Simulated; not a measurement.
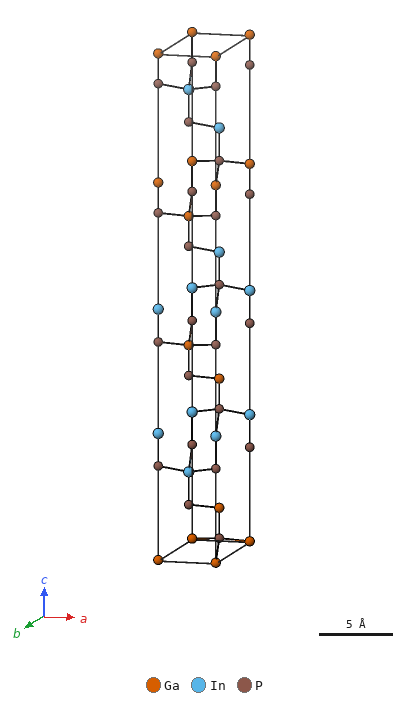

*The input geometry (ball-and-stick view of the cell 3 times as large as that of the calculation, set on its symmetry axes, seen at an oblique angle). An atom can appear more than once, as a periodic image.*

**InGaP2: single-point calculation**

The run: single-point calculation of InGaP2 (R3m, 8 atoms in the cell). Method and program: DFT, PBE, plane waves, PAW, no spin polarisation.

The structure was built on a prototype by a generator; it need not be a known phase. The geometry comes from this level: PBE. It belongs to a series of runs on one base structure; here: volume -3%.

Input:
```yaml
crystal:
  lattice:
    - [2.0060431552, 1.1581895557, 13.1578057655]
    - [-2.0060431552, 1.1581895557, 13.1578057655]
    - [0.0, -2.3163791114, 13.1578057655]
  atoms:
    - { symbol: Ga, position: [0.9977103519, -0.0022896481, -0.0022896481] }
    - { symbol: Ga, position: [0.2525860289, 0.2525860289, 0.2525860289] }
    - { symbol: In, position: [0.5026822617, 0.5026822617, 0.5026822617] }
    - { symbol: In, position: [0.7478059447, 0.7478059447, 0.7478059447] }
    - { symbol: P, position: [0.3125090764, 0.3125090764, 0.3125090764] }
    - { symbol: P, position: [0.5673078145, 0.5673078145, 0.5673078145] }
    - { symbol: P, position: [0.8120473838, 0.8120473838, 0.8120473838] }
    - { symbol: P, position: [0.0573511382, 0.0573511382, 0.0573511382] }
kpoints:
  mp_grid: { grid: [6, 6, 6] }
hamiltonian:
  xc: pbe
scf:
  occupations: { method: fixed }
  n_extra_bands: 6
output:
  forces: true
  stress: true
  eigenvalues: true
```

Machine: 2 threads of Arm Neoverse V1, 24 GiB of memory available, shared host.

Run as:
```bash
dft run input.yaml --threads 2 --pin off --max-ram 3686MiB --backend cpu --events-out ev --progress --plain --runs-dir out
```

Log:
```
basis.fft_grid_basis auto: the FFT boxes are laid along the combinations [[1, 0, -1], [0, 1, -1], [0, 0, 1]] of the cell's own vectors, 4.012, 4.012 and 13.360 Å long. The dense box has 27×27×90 points. Along the cell's own vectors, as sized, it would have 90×90×90, 11.11 times as many. Of the 6 symmetry operations that the crystal satisfies within crystal.symmetry.tolerance (time reversal apart; of a slab, those that keep its plane) the dense box along the cell's own vectors carries 6, and the one as laid loses 4 of those. basis.fft_grid_basis: typed keeps the cell's own vectors: state it where this run's energies or levels are differenced outside the engine with another run's, or held beside a run that keeps those vectors.
scf.n_extra_bands = 6 over 36 filled bands (N_el = 72.0): the run solves 42 bands
Engine: dft, aarch64-unknown-linux-gnu
Pseudopotentials: kind: paw
Pseudopotential: Ga, paw, valence charge 13, recommended cutoff 420 eV (normal), Ga.paw
Pseudopotential: In, paw, valence charge 13, recommended cutoff 420 eV (normal), In.paw
Pseudopotential: P, paw, valence charge 5, recommended cutoff 420 eV (normal), P.paw
Functional definition: PBE
  parameter kappa = 0.804
  parameter beta = 0.06672455060314922
  exchange = pbe_x(kappa = kappa, mu = beta*pi^2/3)
  correlation = pbe_c(beta = beta)
Crystal: 8 atoms, lattice volume = 183.423 Å³
Basis set: ecut = 420 eV, 3571 PW (Γ), FFT grids on a1−a3, a2−a3, a3, exchange–correlation on 54×54×180 points (8 copies of the dense FFT grid, shifted against one another)
Bands: 42, of which v1, the nominal top of the filled ones, is band 36 counted from 1 (35 counted from 0)
Symmetry: 6 space group operations
Space group: R3m (ITA 160), of the structure as read, at distance tolerance 5.7e-5 Å
k-points: 32 of 216 (time reversal used)
Non-local potential: Ga, projectors of the file, l = 0: 2, l = 1: 2, l = 2: 3, l = 3: 1
Non-local potential: In, projectors of the file, l = 0: 2, l = 1: 2, l = 2: 2, l = 3: 2
Non-local potential: P, projectors of the file, l = 0: 2, l = 1: 2, l = 2: 2
PAW form: soft (Blöchl's): semilocal exchange-correlation on the pseudo side does not see the compensation charge
PAW one-centre angular grid: Ga, 590 points (default); XC on 64 Gauss nodes
PAW one-centre angular grid: In, 590 points (default); XC on 64 Gauss nodes
PAW one-centre angular grid: P, 110 points (default); XC on 64 Gauss nodes
Initial density: superposition of atomic densities (neutral atoms: chi_scale 0, normalization atom), corrected by the library's trained network
Initial wavefunctions: pseudopotential atomic-orbital guess
Functional: x = pbe(κ = 0.804, μ = 0.2195149727645171), c = pbe(β = 0.06672455060314922)
SCF iter   1: F=—  HF=-21786.792827 eV  |F-HF|=—  |Δ(HF+E_count)|=         —  Δρ=1.54e-3  dr2=2.65e-2  ethr=1.77e-3  ⟨swp⟩=5.9  Hψ=5202  notcnv=0  defer=122
preconditioner: auto → Resta (q_TF=auto, 2.335 Å⁻¹)  ε∞=4.1  [insulator: Δε(μ)=0.834 eV  Ē_g=13.167 eV  n_scr=44 (ndim 8)  ℏωp=23.3 eV  f_vac=0.016  ε∞_Penn≈4.1]
SCF iter   2: F=—  HF=-21786.785270 eV  |F-HF|=—  |Δ(HF+E_count)|=   7.56e-3  Δρ=8.25e-4  dr2=2.23e-3  ethr=3.68e-5  ⟨swp⟩=3.3  Hψ=2655  notcnv=0  defer=128
SCF iter   3: F=—  HF=-21786.785078 eV  |F-HF|=—  |Δ(HF+E_count)|=   1.92e-4  Δρ=3.76e-4  dr2=4.31e-4  ethr=3.09e-6  ⟨swp⟩=2.0  Hψ=2517  notcnv=0  defer=128
SCF iter   4: F=—  HF=-21786.785151 eV  |F-HF|=—  |Δ(HF+E_count)|=   7.31e-5  Δρ=1.84e-4  dr2=9.47e-5  ethr=5.98e-7  ⟨swp⟩=2.0  Hψ=2483  notcnv=0  defer=128
SCF iter   5: F=—  HF=-21786.785206 eV  |F-HF|=—  |Δ(HF+E_count)|=   5.55e-5  Δρ=7.28e-5  dr2=1.30e-5  ethr=1.32e-7  ⟨swp⟩=2.0  Hψ=2449  notcnv=0  defer=127
SCF iter   6: F=—  HF=-21786.785225 eV  |F-HF|=—  |Δ(HF+E_count)|=   1.88e-5  Δρ=1.96e-5  dr2=9.26e-7  ethr=1.80e-8  ⟨swp⟩=2.8  Hψ=2778  notcnv=0  defer=128
SCF iter   7: F=-21786.785226 eV  HF=-21786.785226 eV  |F-HF|=3.51e-8  |Δ(HF+E_count)|=   1.29e-6  Δρ=5.30e-6  dr2=8.66e-8  ethr=1.39e-10  ⟨swp⟩=14.3  Hψ=8176  notcnv=0
SCF 1 converged in 7 iterations: F = -21786.785226 eV  dr2 = 8.66e-8
  greatest PAW one-centre occupation: 0.994 electrons in one spin orbital (limit 2), on the Ga atom at site 0 (counted from 0), in its partial waves of l = 2
```

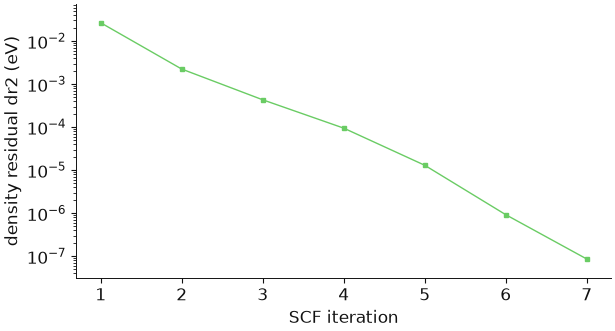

*Convergence of the self-consistent field: density residual dr2 against the SCF iteration.*

The residual falls at every step.

```
SCF converged after 7 iterations
Free energy (F): -21786.785226 eV
Harris-Foulkes:  -21786.785226 eV  (|F-HF|=3.51e-8)
Internal energy: -21786.785226 eV  (E = F + TS)
E sigma→0 (E₀):  -21786.785226 eV
Fermi energy:    7.054243 eV
--- Per-component energies (eV) ---
  E_band       = -228.005741
  E_kinetic    = 998.730953
  E_local      = -7300.751235  (includes V_loc(G=0)·N_el)
  E_nonlocal   = 1721.049516
  E_hartree    = 3187.108488
  E_xc         = -813.973134
  E_vxc        = -556.778218  (∫ρ·V_xc dr)
  E_paw        = -14568.129618  (= ΣΔE_a)
  E_vpaw       = -1464.469919  (= ΣTr[D̂ρ^β])
  E_aug_tail   = -0.000151  (compensation charges beyond the density's cutoff)
  E_ewald      = -5010.820044
  E_smearing   = -0.000000  (= −TS)
  E_closure    = -0.000000  (closes the sum)
  Σ components = -21786.785226   (vs F -21786.785226, Δ=0.00e0)
--- Forces (eV/Å), atoms counted from 1 ---
  atom   1  Ga     0.00000000    -0.00000000    -0.04376942
  atom   2  Ga     0.00000000    -0.00000000    -0.04436778
  atom   3  In     0.00000000    -0.00000000     0.04666192
  atom   4  In     0.00000000    -0.00000000     0.04496269
  atom   5  P      0.00000000     0.00000000     0.04273527
  atom   6  P      0.00000000     0.00000000     0.02969186
  atom   7  P      0.00000000     0.00000000    -0.04530294
  atom   8  P      0.00000000     0.00000000    -0.03062405
  max |Σ_I F_I| component: 1.25e-5 eV/Å
--- Stress (GPa, compression-positive) ---
        2.186121       0.000000       0.000000
        0.000000       2.186121      -0.000000
        0.000000      -0.000000       2.195903
  P = ⅓ Tr σ = 2.1894 GPa (21.894 kbar)
--- Band table (eV; the first three rows and the last of 32) ---
  k-point 0: bands = ["-7.7332", "-7.6927", "-7.6595", "-7.6595", "-7.6447", "-7.6447", "-7.5926", "-7.5926", "-7.5795", "-7.5795", "-7.3033", "-7.2453", "-7.2169", "-7.2169", "-7.1913", "-7.1913", "-7.0606", "-7.0606", "-7.0406", "-7.0406", "-5.0401", "-4.2764", "-4.2067", "-3.1117", "0.7609", "3.2357", "3.2454", "5.7036", "5.7036", "6.2182", "6.2182", "6.5272", "6.5272", "6.8402", "7.0542", "7.0542", "7.8393", "8.0049", "8.9314", "9.3281", "10.7872", "10.7872"]
  k-point 1: bands = ["-7.7342", "-7.6952", "-7.6691", "-7.6533", "-7.6439", "-7.6371", "-7.5961", "-7.5922", "-7.5828", "-7.5784", "-7.3247", "-7.2712", "-7.2071", "-7.1995", "-7.1790", "-7.1715", "-7.0725", "-7.0583", "-7.0490", "-7.0369", "-4.7523", "-4.0429", "-3.8921", "-2.8962", "0.8920", "2.8277", "3.2210", "4.3751", "4.6718", "5.0888", "5.2687", "5.5942", "5.7355", "6.3245", "6.5914", "6.6617", "8.9260", "9.1465", "9.8049", "10.2212", "10.5241", "10.9424"]
  k-point 2: bands = ["-7.7425", "-7.7022", "-7.6864", "-7.6428", "-7.6368", "-7.6232", "-7.6043", "-7.5889", "-7.5872", "-7.5752", "-7.3752", "-7.3280", "-7.1827", "-7.1721", "-7.1464", "-7.1378", "-7.0932", "-7.0595", "-7.0448", "-7.0236", "-3.9826", "-3.3497", "-3.1864", "-2.4301", "0.8072", "1.5132", "2.1671", "2.6259", "3.4576", "4.3784", "4.6371", "4.8953", "5.0859", "5.8032", "5.8268", "6.0725", "8.6703", "9.0435", "9.3162", "9.7135", "9.9598", "11.3039"]
  k-point 31: bands = ["-7.7331", "-7.6927", "-7.6595", "-7.6595", "-7.6447", "-7.6447", "-7.5926", "-7.5926", "-7.5796", "-7.5796", "-7.3029", "-7.2457", "-7.2169", "-7.2169", "-7.1913", "-7.1913", "-7.0606", "-7.0606", "-7.0406", "-7.0406", "-4.9654", "-4.6456", "-3.5798", "-3.4881", "1.4157", "1.6463", "5.1686", "5.3794", "5.7178", "5.7178", "6.1358", "6.1358", "6.6792", "6.6792", "6.9623", "6.9623", "8.0056", "8.3831", "9.1423", "9.2736", "10.8333", "10.9075"]
```

Key numbers:

| quantity | value |
| --- | --- |
| outcome | converged |
| space group (tolerance 0.01 Å) | R3m (160) |
| electrons treated | 72 |
| free energy | −21786.7852 eV |
| Fermi energy | 7.054 eV |
| gap on the k-point mesh | 0.79 eV |
| pressure | 2.19 GPa |
| largest force (length of the vector) | 0.047 eV/Å |
| wall time | 14 s (CPU time 27 s) |
| peak memory | 0.5 GiB |
